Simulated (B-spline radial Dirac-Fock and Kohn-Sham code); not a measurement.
Californium (Z = 98). The calculation used a Dirac–Hartree–Slater potential of the neutral atom, no hole, surface-current nucleus (a radial B-spline solver).

Predict the main features of the following plot. Internal conversion coefficients by shell for magnetic multipoles at a transition energy of 261 keV (K and L shells).

The shells shown sum to 2.41 (M1), 7.59 (M2), 21.6 (M3), 80.4 (M4), 378 (M5). The largest bar is K for M1, K for M2, K for M3, L3 for M4, L3 for M5.

The result:

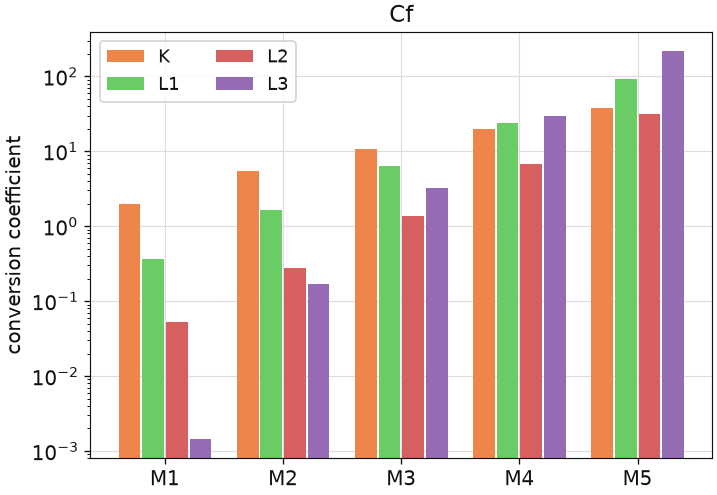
